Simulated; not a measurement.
# NbGe2N4 monolayer in a perpendicular field

Wanted: the out-of-plane response of the NbGe2N4 monolayer. A positive field points along +c.

Calculated with an electronic-structure code; plane-wave DFT, PBE-D3(BJ), built-in PAW.

## Step 1: The starting structure

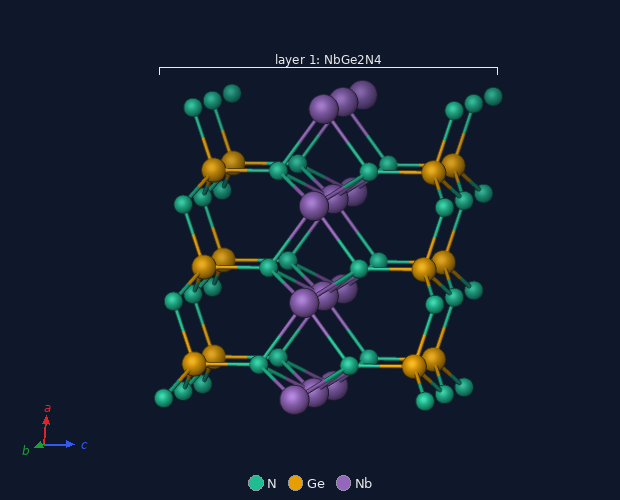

The cell as given, from the side, with the c axis across the page (nitrogen teal, germanium orange, niobium purple). 3×2×1 cells are drawn. Bonds to atoms that aren't drawn are left out. Some periodic images of atoms are drawn too.

The cell holds 7 atoms: 4 N, 2 Ge and 1 Nb. Cell: a = 3.020 Å, b = 3.020 Å, c = 45.826 Å, α = 90.0°, β = 90.0°, γ = 120.0°. Vacuum lies along c.

As a file:

```cif
data_structure
_symmetry_space_group_name_H-M 'P 1'
_symmetry_Int_Tables_number 1
_cell_length_a 3.0200
_cell_length_b 3.0200
_cell_length_c 45.8257
_cell_angle_alpha 90.000
_cell_angle_beta 90.000
_cell_angle_gamma 120.000
_cell_volume 361.95
loop_
_atom_site_label
_atom_site_type_symbol
_atom_site_fract_x
_atom_site_fract_y
_atom_site_fract_z
_atom_site_occupancy
N1 N 0.00000 0.00000 0.41898 1
Ge2 Ge 0.33333 0.66667 0.43181 1
N3 N 0.33333 0.66667 0.47196 1
Nb4 Nb 0.00000 0.00000 0.50000 1
N5 N 0.33333 0.66667 0.52804 1
Ge6 Ge 0.33333 0.66667 0.56819 1
N7 N 0.00000 0.00000 0.58102 1
```

## Step 2: Relaxing the slab

The starting cell is a guess, so the in-plane lattice and the atoms are relaxed first, with the slab cut off from its images along the normal.

input.yaml

```yaml
crystal:
  lattice:
    - [3.02, 0.0, 0.0]
    - [-1.51, 2.6153967194, 0.0]
    - [0.0, 0.0, 45.8256820729]
  atoms:
    - { symbol: "N", position: [0.0, 0.0, 0.4189790338] }
    - { symbol: Ge, position: [0.3333333333, 0.6666666667, 0.4318051195] }
    - { symbol: "N", position: [0.3333333333, 0.6666666667, 0.471957277] }
    - { symbol: Nb, position: [0.0, 0.0, 0.5], spin: 1.0 }
    - { symbol: "N", position: [0.3333333333, 0.6666666667, 0.528042723] }
    - { symbol: Ge, position: [0.3333333333, 0.6666666667, 0.5681948805] }
    - { symbol: "N", position: [0.0, 0.0, 0.5810209662] }
  periodic: [true, true, false]
magnetization:
  spin_polarized: true
kpoints:
  mp_grid: { grid: [12, 12, 1] }
hamiltonian:
  xc: pbe
  dispersion: d3bj
scf:
  occupations: { method: fermi_dirac, width: 0.05 }
  convergence: { dr2_threshold: 1.0e-09 }
relax:
  f_tol: 0.004
  max_steps: 90
  cell: {}
output:
  write_potential: true
  write_density: true
  volumetric_format: npy
```

On the command line:

```
$ dft run input.yaml --threads 4 --pin off --max-ram 6144MiB --backend cpu --events-out ev --progress --plain --runs-dir out
```

Numbers of over 12 decimals in the logs are rounded to 6 here.

Log:

```text
Warning: relax.cell: scf.convergence.dr2_threshold = 1e-9 eV is looser than the 2.30525231843e-10 eV advised for a relaxation that steers and ends on the stress (1e-10 eV for each atom of the cell: 7, times the square of relax.cell.stress_2d_tol = 0.05 N/m over 17.4 Å (the atoms' height at the walk's start and 5 Å past either face), 2.869e-2 GPa, over a crystal's default 0.05). What an SCF threshold leaves in a stress goes as its square root, and in the free energy as the threshold itself, and one threshold admits the most on a small cell: [figures from the program's tests cut] Set scf.convergence.dr2_threshold to 2.30525231843e-10 eV or tighter. [rest of the remark cut]
Engine: dft, x86_64-unknown-linux-gnu
Pseudopotentials: kind: paw
Pseudopotential: N, paw, valence charge 5, recommended cutoff 420 eV (normal), N.paw
Pseudopotential: Ge, paw, valence charge 14, recommended cutoff 420 eV (normal), Ge.paw
Pseudopotential: Nb, paw, valence charge 13, recommended cutoff 420 eV (normal), Nb.paw
Functional definition: PBE
  parameter kappa = 0.804
  parameter beta = 0.066725
  exchange = pbe_x(kappa = kappa, mu = beta*pi^2/3)
  correlation = pbe_c(beta = beta)
Crystal: 7 atoms, lattice volume = 361.954 Å³
Basis set: ecut = 420 eV, 6933 PW (Γ), exchange–correlation on 48×48×640 points (8 copies of the dense FFT grid, shifted against one another)
Bands: 38, of which v1, the nominal top of the filled ones, is band 31 counted from 1 (30 counted from 0)
Symmetry: 12 space group operations
Space group: P-6m2 (ITA 187), of the structure as read, at distance tolerance 7.1e-5 Å
Magnetic group: BNS 187.209 (UNI 1439), of the structure as read, at distance tolerance 7.1e-5 Å
k-points: 19 of 144 (time reversal used)
Non-local potential: N, projectors of the file, l = 0: 2, l = 1: 2, l = 2: 1
Non-local potential: Ge, projectors of the file, l = 0: 2, l = 1: 2, l = 2: 3, l = 3: 1
Non-local potential: Nb, projectors of the file, l = 0: 3, l = 1: 2, l = 2: 2, l = 3: 1
PAW form: soft (Blöchl's): semilocal exchange-correlation on the pseudo side does not see the compensation charge
PAW one-centre angular grid: N, 110 points (default); XC on 64 Gauss nodes
PAW one-centre angular grid: Ge, 590 points (default); XC on 64 Gauss nodes
PAW one-centre angular grid: Nb, 590 points (default); XC on 64 Gauss nodes
Initial density: superposition of atomic densities (neutral atoms: chi_scale 0, normalization atom)
Starting moments: Σ|m| = 1 μB on 1 of 7 sites
Initial wavefunctions: pseudopotential atomic-orbital guess
Functional: x = pbe(κ = 0.804, μ = 0.219515), c = pbe(β = 0.066725)
SCF iter   1: F=—  HF=-14689.498372 eV  |F-HF|=—  |Δ(HF+E_count)|=         —  Δρ=4.33e-2 (↑4.33e-2 ↓4.31e-2)  dr2=3.18e1  dr2_m=3.89e-2  M=0.887 μB ∫|m|=0.919 μB  β_m=0.30  ethr=3.10e-3  ⟨swp⟩=13.7  Hψ=9768  notcnv=0
Mixer restart at iter 1: flushing history
preconditioner: auto → Resta (q_TF=auto, 2.028 Å⁻¹)  ε∞=1.6  [insulator: Δε(μ)=0.129 eV  Ē_g=19.398 eV  σ=0.050 eV  W_gap=0.55  n_scr=28 (ndim 8)  ℏωp=15.0 eV  f_vac=0.760  D(μ)=1.41/eV (n_scr^D=12)  ε∞_Penn≈1.6  vacuum switching on, ρ_ref=2.7e-2 e/Å³]
spin=Collinear: Resta preconditioning applied to the charge; magnetization (m = ρ↑ − ρ↓) channel mixes plain (no charge-response kernel on spin).
SCF iter   2: F=—  HF=-14682.446644 eV  |F-HF|=—  |Δ(HF+E_count)|=    7.05e0  Δρ=1.38e-2 (↑1.37e-2 ↓1.38e-2)  dr2=2.63e0  dr2_m=1.58e-2  M=0.766 μB ∫|m|=0.817 μB  β_m=0.34  ethr=3.10e-3  ⟨swp⟩=4.9  Hψ=4432  notcnv=0  defer=61
preconditioner: auto → LDOS  [metal: Δε(μ)=0.072 eV  Ē_g=17.837 eV  σ=0.050 eV  W_gap=0.34  n_scr=28 (ndim 8)  ℏωp=14.2 eV  f_vac=0.763  D(μ)=2.04/eV (n_scr^D=14)]
spin=Collinear: LDOS preconditioning applied to the charge; magnetization (m = ρ↑ − ρ↓) channel mixes plain (no charge-response kernel on spin).
SCF iter   3: F=—  HF=-14681.874624 eV  |F-HF|=—  |Δ(HF+E_count)|=   5.72e-1  Δρ=7.80e-3 (↑7.67e-3 ↓7.80e-3)  dr2=5.69e-1  dr2_m=6.07e-3  M=0.746 μB ∫|m|=0.793 μB  β_m=0.58  ethr=3.10e-3  ⟨swp⟩=3.1  Hψ=3002  notcnv=0  defer=61
SCF iter   4: F=—  HF=-14681.827795 eV  |F-HF|=—  |Δ(HF+E_count)|=   4.68e-2  Δρ=1.56e-3 (↑1.56e-3 ↓1.50e-3)  dr2=1.95e-2  dr2_m=6.12e-4  M=0.773 μB ∫|m|=0.803 μB  β_m=0.60  ethr=9.33e-4  ⟨swp⟩=5.1  Hψ=3609  notcnv=0  defer=62
SCF iter   5: F=—  HF=-14681.829530 eV  |F-HF|=—  |Δ(HF+E_count)|=         —  Δρ=4.87e-4 (↑4.87e-4 ↓3.94e-4)  dr2=1.35e-3  dr2_m=1.27e-4  M=0.775 μB ∫|m|=0.800 μB  β_m=0.60  ethr=3.20e-5  ⟨swp⟩=3.6  Hψ=3663  notcnv=0  defer=62
SCF iter   6: F=—  HF=-14681.830717 eV  |F-HF|=—  |Δ(HF+E_count)|=   1.19e-3  Δρ=2.01e-4 (↑2.01e-4 ↓1.77e-4)  dr2=1.96e-4  dr2_m=3.76e-5  M=0.781 μB ∫|m|=0.805 μB  β_m=0.75  ethr=2.22e-6  ⟨swp⟩=3.6  Hψ=3241  notcnv=0  defer=62
SCF iter   7: F=—  HF=-14681.831185 eV  |F-HF|=—  |Δ(HF+E_count)|=   4.67e-4  Δρ=7.58e-5 (↑7.58e-5 ↓7.50e-5)  dr2=3.85e-5  dr2_m=6.90e-6  M=0.786 μB ∫|m|=0.808 μB  β_m=0.86  ethr=3.21e-7  ⟨swp⟩=3.1  Hψ=3077  notcnv=0  defer=62
SCF iter   8: F=—  HF=-14681.831186 eV  |F-HF|=—  |Δ(HF+E_count)|=   1.91e-6  Δρ=2.19e-5 (↑2.19e-5 ↓1.78e-5)  dr2=4.03e-6  dr2_m=4.30e-7  M=0.789 μB ∫|m|=0.811 μB  β_m=0.84  ethr=6.31e-8  ⟨swp⟩=3.2  Hψ=3293  notcnv=0  defer=62
SCF iter   9: F=—  HF=-14681.831190 eV  |F-HF|=—  |Δ(HF+E_count)|=   3.72e-6  Δρ=6.35e-6 (↑5.49e-6 ↓6.35e-6)  dr2=6.70e-7  dr2_m=3.77e-8  M=0.789 μB ∫|m|=0.811 μB  β_m=0.76  ethr=6.61e-9  ⟨swp⟩=3.8  Hψ=3627  notcnv=0  defer=62
SCF iter  10: F=—  HF=-14681.831191 eV  |F-HF|=—  |Δ(HF+E_count)|=   6.02e-7  Δρ=1.78e-6 (↑1.73e-6 ↓1.78e-6)  dr2=9.34e-9  dr2_m=5.99e-9  M=0.789 μB ∫|m|=0.811 μB  β_m=0.79  ethr=1.10e-9  ⟨swp⟩=3.1  Hψ=3106  notcnv=0  defer=62
SCF iter  11: F=—  HF=-14681.831191 eV  |F-HF|=—  |Δ(HF+E_count)|=   1.71e-7  Δρ=6.82e-7 (↑5.68e-7 ↓6.82e-7)  dr2=6.69e-10  dr2_m=9.90e-10  M=0.789 μB ∫|m|=0.811 μB  β_m=0.87  ethr=1.53e-11  ⟨swp⟩=4.1  Hψ=4006  notcnv=0  defer=62
SCF iter  12: F=-14681.831191 eV  HF=-14681.831191 eV  |F-HF|=5.50e-9  |Δ(HF+E_count)|=   5.02e-8  Δρ=2.78e-7 (↑2.39e-7 ↓2.78e-7)  dr2=2.94e-10  dr2_m=1.74e-10  M=0.789 μB ∫|m|=0.811 μB  ethr=1.10e-12  ⟨swp⟩=9.0  Hψ=11904  notcnv=0
SCF 1 converged in 12 iterations: F = -14681.831191 eV  dr2 = 2.94e-10
  greatest PAW one-centre occupation: 0.999 electrons in one spin orbital (limit 2), on the Ge atom at site 1 (counted from 0), in its partial waves of l = 2
[...]
relax step   8: F+E_penalty+E_count = -14681.99090343 eV  Δ(F+E_penalty+E_count) = +1.014e-4 eV  max|allowed force component| = 1.262e-3 eV/Å  Δτ_max = 0.0004 Å  P = +0.016 N/m  Ω = 371.665 Å³  energy of the carried Pulay correction = -1.255e-4 eV  fix = [c, alpha, beta]  reactions: c +0.000 N/m  (7 SCF iters, accepted)
iter 1 solved again at ethr=1.05e-7 eV; its pass at ethr=3.10e-3 eV (dr2=6.42e-5 eV) is discarded
SCF iter   1: F=—  HF=-14681.990250 eV  |F-HF|=—  |Δ(HF+E_count)|=         —  Δρ=1.65e-5 (↑1.65e-5 ↓1.65e-5)  dr2=8.95e-8  dr2_m=9.35e-11  M=0.742 μB ∫|m|=0.770 μB  β_m=0.65  ethr=1.05e-7  ⟨swp⟩=7.1  Hψ=17552  notcnv=0
preconditioner: auto → LDOS  [metal: Δε(μ)=0.108 eV  Ē_g=18.015 eV  σ=0.050 eV  W_gap=0.43  n_scr=28 (ndim 8)  ℏωp=14.0 eV  f_vac=0.768  D(μ)=2.00/eV (n_scr^D=14)]
spin=Collinear: LDOS preconditioning applied to the charge; magnetization (m = ρ↑ − ρ↓) channel mixes plain (no charge-response kernel on spin).
SCF iter   2: F=—  HF=-14681.990923 eV  |F-HF|=—  |Δ(HF+E_count)|=   6.73e-4  Δρ=5.80e-6 (↑5.80e-6 ↓5.80e-6)  dr2=1.52e-8  dr2_m=2.00e-11  M=0.742 μB ∫|m|=0.770 μB  β_m=0.60  ethr=1.47e-10  ⟨swp⟩=4.8  Hψ=4555  notcnv=0
SCF iter   3: F=—  HF=-14681.991090 eV  |F-HF|=—  |Δ(HF+E_count)|=   1.68e-4  Δρ=1.24e-6 (↑1.24e-6 ↓1.23e-6)  dr2=3.33e-9  dr2_m=4.16e-12  M=0.742 μB ∫|m|=0.770 μB  β_m=0.53  ethr=2.50e-11  ⟨swp⟩=4.1  Hψ=3229  notcnv=0
iter 4 met the thresholds in force, and the SCF goes on: an eigenvalue changes by 1.85 meV, over its tolerance of 0.06 meV (output.eigenvalues, Limitations)
SCF iter   4: F=-14681.991112 eV  HF=-14681.991111 eV  |F-HF|=3.95e-7  |Δ(HF+E_count)|=   2.11e-5  Δρ=9.37e-8 (↑9.37e-8 ↓9.37e-8)  dr2=1.24e-10  dr2_m=2.29e-12  M=0.742 μB ∫|m|=0.770 μB  β_m=0.57  ethr=1.64e-12  ⟨swp⟩=16.3  Hψ=14217  notcnv=0
iter 5 met the thresholds in force, and the SCF goes on: an eigenvalue changes by 0.93 meV, over its tolerance of 0.05 meV (output.eigenvalues, Limitations)
SCF iter   5: F=-14681.991112 eV  HF=-14681.991112 eV  |F-HF|=5.71e-8  |Δ(HF+E_count)|=   3.38e-7  Δρ=3.49e-8 (↑3.49e-8 ↓2.65e-8)  dr2=1.19e-11  dr2_m=7.19e-13  M=0.742 μB ∫|m|=0.770 μB  β_m=1.00  ethr=1.00e-12  ⟨swp⟩=8.8  Hψ=9205  notcnv=0
Mixer restart at iter 5: flushing history
SCF iter   6: F=-14681.991112 eV  HF=-14681.991112 eV  |F-HF|=3.77e-10  |Δ(HF+E_count)|=   5.69e-8  Δρ=2.73e-8 (↑2.67e-8 ↓2.73e-8)  dr2=2.39e-11  dr2_m=5.86e-14  M=0.742 μB ∫|m|=0.770 μB  ethr=1.00e-12  ⟨swp⟩=8.5  Hψ=8661  notcnv=0
SCF 9 converged in 6 iterations: F = -14681.991112 eV  dr2 = 2.39e-11
relax step   9: F+E_penalty+E_count = -14681.99111189 eV  Δ(F+E_penalty+E_count) = -2.085e-4 eV  max|allowed force component| = 1.241e-3 eV/Å  Δτ_max = 0.0000 Å  P = +0.018 N/m  Ω = 371.665 Å³  fix = [c, alpha, beta]  reactions: c +0.000 N/m  stress off target by 1.77e-2 N/m on what of the cell is left free  SCF on the basis re-selected at this cell (its energy is not comparable with the rows above)  (6 SCF iters)
basis re-selected at this cell: Δ(F+E_penalty+E_count) = -2.085e-4 eV, ΔP = +0.002 N/m vs the last step (what re-selecting the basis moved, of the pressure what is left beyond the Pulay correction that the steps carried, after the strain that the cell walked since its last selection, with what the two solves' SCF thresholds leave and, on support functions, any second-order correction that the steps lacked; it is no m [...]
WARN: The output density's exchange-correlation potential varies sharply where the density is thin. Do not read a vacuum level from v_tot or v_xc, or from such a field of the output density. On a cell that repeats whose density bears no net charge and no dipole along the vacuum's axis use v_es (v_loc + v_h of the components); under efield.dipole_correction with no amplitude use v_es + v_field, which holds any externa [...]
SCF converged after 6 iterations
an eigenvalue changed by more than its tolerance at an iteration that met the thresholds in force, so the SCF went on 2 times, its first undamped step at iteration 5: the last check found none over its tolerance
Magnetization: 0.7415 μB (30.8708 up, 30.1292 down)
Absolute magnetization: 0.7703 μB (∫|ρ↑−ρ↓|, with the PAW one-centre terms)
Spin contamination: 0.0035 ħ² per cell (⟨S²⟩ above its minimum at these occupations)
Per-site moments (μB) at R_I (Å): [(0.00580697, 0.771408), (0.00313974, 0.771408), (0.000212369, 0.772953), (0.316406, 0.885035), (0.000212369, 0.772953), (0.00313974, 0.771408), (0.00580697, 0.771408)]
Free energy (F): -14681.991112 eV
Harris-Foulkes:  -14681.991112 eV  (|F-HF|=3.77e-10)
Internal energy: -14681.975069 eV  (E = F + TS)
E sigma→0 (E₀):  -14681.983091 eV
Entropy (-TS):   -0.016043 eV (-2.292 meV/atom)
Fermi energy:    -5.572350 eV
--- Per-component energies (eV) ---
  E_band       = -1383.081587
  E_kinetic    = 1142.083282
  E_local      = -354392.399284  (includes V_loc(G=0)·N_el)
  E_nonlocal   = 1146.199661
  E_hartree    = 176095.671304
  E_xc         = -567.058856
  E_vxc        = -648.168697  (∫ρ·V_xc dr)
  E_paw        = -7629.464805  (= ΣΔE_a)
  E_vpaw       = -822.140618  (= ΣTr[D̂ρ^β])
  E_aug_tail   = 0.000942  (compensation charges beyond the density's cutoff)
  E_ewald      = 169524.716861
  E_disp       = -1.724175  (pairwise vdW)
  E_smearing   = -0.016043  (= −TS)
  E_closure    = -0.000000  (closes the sum)
  Σ components = -14681.991112   (vs F -14681.991112, Δ=0.00e0)
--- Forces (eV/Å), atoms counted from 1 ---
  atom   1  N      0.00000000    -0.00000000     0.00072465
  atom   2  Ge    -0.00000000     0.00000000    -0.00124117
  atom   3  N      0.00000000    -0.00000000    -0.00007559
  atom   4  Nb     0.00000000    -0.00000000     0.00000000
  atom   5  N      0.00000000    -0.00000000     0.00007559
  atom   6  Ge    -0.00000000     0.00000000     0.00124117
  atom   7  N      0.00000000    -0.00000000    -0.00072465
  max |Σ_I F_I| component: 1.31e-15 eV/Å
--- 2D stress c σ (N/m, compression-positive) ---
        0.017744      -0.000000       0.000000
       -0.000000       0.017744      -0.000000
        0.000000      -0.000000       0.000000
  P = ½ c Tr σ = 0.0177 N/m
--- Band table (eV; the first three rows and the last of 38) ---
  k-point 0 ↑: bands = [... 27 lower, -7.8368, -7.8368, -7.2802, -5.4603, -3.7536, -3.3579, -2.1460, -2.1460, ... 3 higher]
  k-point 1 ↑: bands = [... 27 lower, -8.0106, -7.9518, -7.1285, -5.2696, -3.4922, -3.4274, -2.1643, -1.9890, ... 3 higher]
  k-point 2 ↑: bands = [... 27 lower, -8.2451, -8.2243, -7.1577, -5.4666, -3.3770, -2.9858, -2.2025, -1.6460, ... 3 higher]
  k-point 18 ↓: bands = [... 27 lower, -9.0019, -7.6412, -7.0247, -5.0379, -3.0473, -1.4115, -1.3945, -0.6546, ... 3 higher]
  the weakly bound empty levels are not read free of the cell's end (no_gap_told)
--- Relaxed structure (7 steps of the walk, 7 accepted, 2 SCFs on fresh bases) ---
  F+E_penalty+E_count = -14681.99111189 eV   max|allowed force component| = 1.241e-3 eV/Å   (the final SCF, on the basis selected at the relaxed cell)
  cell:  # Å, volume = 371.6649 Å³
    - [3.060244, 0, 0]
    - [-1.530122, 2.650249, 0]
    - [0, 0, 45.8256820729]
  atoms:
    - { symbol: N, position: [1.0605401002381326e-17, -5.1293558794337987e-17, 0.419175] }
    - { symbol: Ge, position: [0.333333, 0.666667, 0.432548] }
    - { symbol: N, position: [0.333333, 0.666667, 0.473438] }
    - { symbol: Nb, position: [1.0573552618554984e-17, -5.1357255561990646e-17, 0.5] }
    - { symbol: N, position: [0.333333, 0.666667, 0.526562] }
    - { symbol: Ge, position: [0.333333, 0.666667, 0.567452] }
    - { symbol: N, position: [1.0541704234728697e-17, -5.1420952329643244e-17, 0.580825] }
```

It took 1.8 min on 4 threads of Intel Xeon Platinum 8488C (Sapphire Rapids), shared host; peak memory 1.1 GiB.

Relaxation path:

```tsv
step	energy less that of the first step (eV)	largest force component (eV/Å)	volume (Å³)
1	0.0000	1.7357	361.95
2	-0.0907	0.4592	373.12
3	-0.1483	0.1934	370.61
4	-0.1525	0.0604	371.03
5	-0.1526	0.0247	371.57
6	-0.1527	0.0007	371.47
7*	-0.1598	0.0009	371.47
8	-0.1597	0.0013	371.67
9*	-0.1599	0.0012	371.67
```

Relaxation steps marked * repeat the geometry before them on a plane-wave basis chosen anew for their cell, so energy and pressure can jump there.

The run keeps the 12 symmetry operations that it works with, so distortions that break them were not tested.

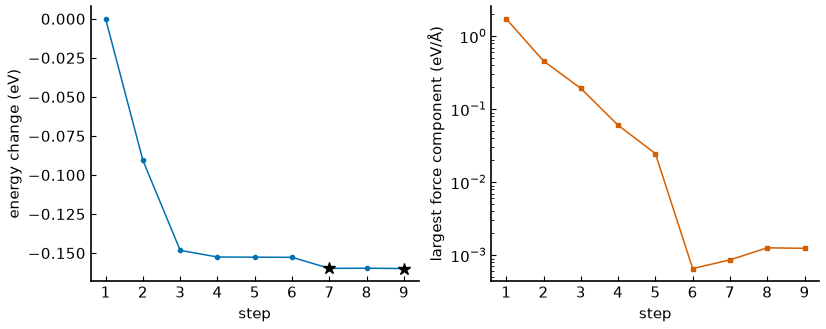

Energy and largest force along the relaxation. Stars mark steps on a basis chosen anew.

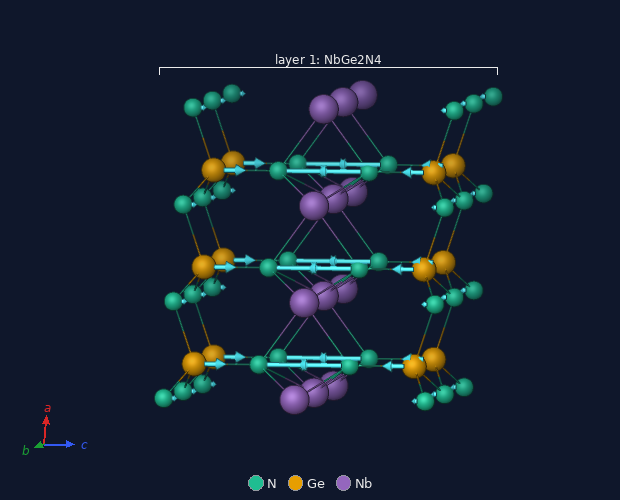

Displacements in the relaxation, exaggerated, measured against the changing cell; the longest in the cell stands for 0.07 Å. Bonds to atoms that aren't drawn are left out. 3×2×1 cells are drawn. Some periodic images of atoms are drawn too.

```tsv
cell as run	before	after	change
a (Å)	3.020	3.060	+1.3 %
b (Å)	3.020	3.060	+1.3 %
```

The atoms that moved most (Å, along periodic axes as changes of fractional coordinates times the final cell, across vacuum about the mean position):

```tsv
atom	dx	dy	dz	length
N3	0.000	0.000	0.068	0.068
N5	0.000	0.000	-0.068	0.068
Ge2	0.000	0.000	0.034	0.034
Ge6	0.000	0.000	-0.034	0.034
N1	0.000	0.000	0.009	0.009
N7	0.000	0.000	-0.009	0.009
```

The relaxed structure:

```xyz
7
Lattice="3.0602 0.0000 0.0000 -1.5301 2.6502 0.0000 0.0000 0.0000 45.8257" Properties=species:S:1:pos:R:3
N     0.0000    0.0000   19.2090
Ge    0.0000    1.7668   19.8218
N     0.0000    1.7668   21.6956
Nb    0.0000    0.0000   22.9128
N     0.0000    1.7668   24.1301
Ge    0.0000    1.7668   26.0039
N     0.0000    0.0000   26.6167
```

Numbers from this step:

| Quantity | Value |
| --- | --- |
| energy at zero smearing | -14681.9831 eV |
| total moment | 0.7415 μB |
| site moments | 0.005807, 0.003140, 2.12e-4, 0.3164, 2.12e-4, 0.003140, 0.005807 μB |

Site moment by atom:

```tsv
atom	site moment (μB)
N1	0.006
Ge2	0.003
N3	0.000
Nb4	0.316
N5	0.000
Ge6	0.003
N7	0.006
```

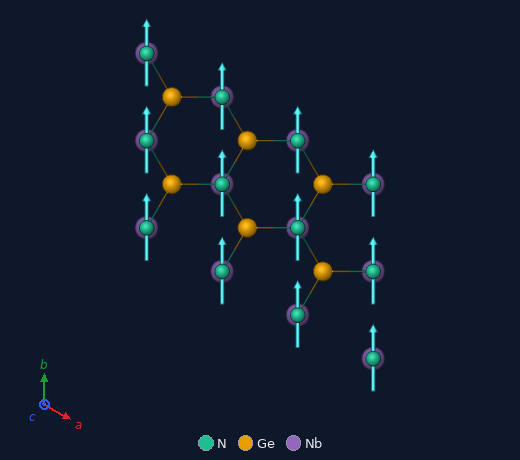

Site moment as arrows, the longest 0.316 μB. Up and down stand for the sign. Arrows give size and sign along the axis of quantisation, drawn up and down the page. Bonds to atoms that aren't drawn are left out. 3×2×1 cells are drawn. Some periodic images of atoms are drawn too.

The lattice constant a goes from 3.020 to 3.060 Å.

(Part 1 of 3 ends here.)

[Logs are printed without paths, hosts, clocks, repeated set-up lines and the standing remarks that a program may print on its own settings, such as how far it seeks lower states.]

[Hosts, paths, dates, database ids (printed as entryN), source tags and the programs' standing remarks are cut or masked in the printed files.]

[Maps of the electrostatic potential energy from the program leave out the sawtooth potential of an applied field or a dipole correction, so their vacuum need not be flat; planar profiles and work functions include it.]
